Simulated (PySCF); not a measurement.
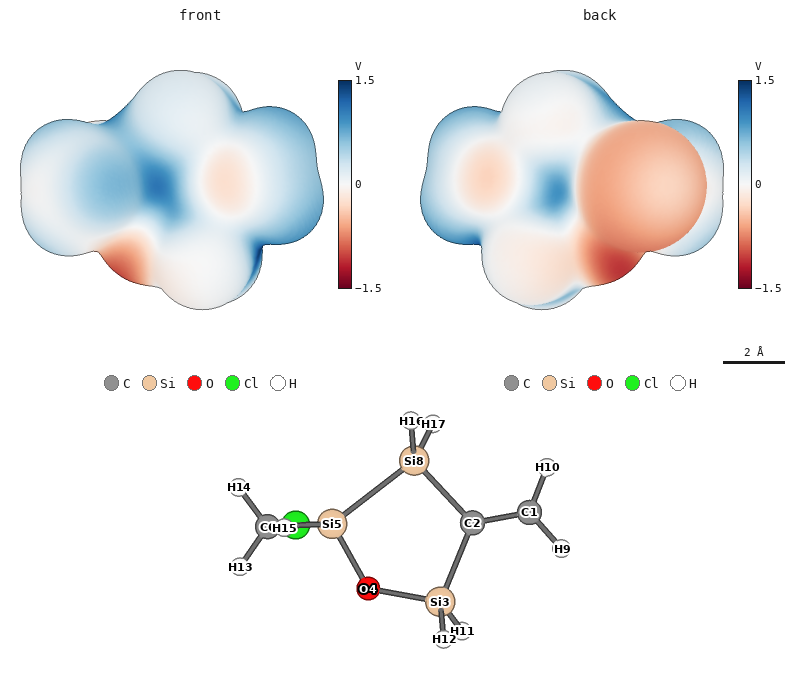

The picture shows: C₃H₉ClOSi₃. The electrostatic potential painted on the density surface at 0.001 e/bohr³, seen from the front and from behind; red is negative and blue positive. The bare structure is drawn below in the same view.

Geometry: GFN2-xTB.

These are results of PBE0/pcSseg-1, SCF density, gas phase, non-relativistic in PySCF, not measurements.

```csv
atom,x (Å),y (Å),z (Å)
C,-2.9736,-0.2518,0.2855
C,-1.6489,-0.3297,0.3608
Si,-0.6145,-1.5419,-0.6733
O,0.9176,-1.0794,-0.3402
Si,1.4693,0.0404,0.7299
C,2.6261,1.1872,-0.2483
Cl,2.6042,-1.0020,2.0481
Si,-0.5843,0.7726,1.5010
H,-3.5533,-0.8841,-0.3719
H,-3.5469,0.4480,0.8758
H,-0.7417,-2.9265,-0.2273
H,-0.7692,-1.3551,-2.1125
H,3.3984,0.6178,-0.7596
H,3.1193,1.8932,0.4123
H,2.0830,1.7536,-0.9982
H,-0.8853,2.1909,1.2529
H,-0.9071,0.4789,2.9045
```

> Which sites attract a positive test charge, and which a negative one?

A positive charge is drawn to the negative regions and a negative charge to the positive ones. The most negative region (about −1.0 V, or −23 kcal/mol for a unit charge) lies over O4, the most positive (about +1.3 V, or +30 kcal/mol for a unit charge) over Si3. O4 is a likely acceptor of a hydrogen bond.

The PBE0/pcSseg-1 NMR shielding run behind this (17 atoms in its input) needed 64 s on one thread of Intel Xeon, with a peak memory of 0.97 GiB. The host was shared, so the time is rough.
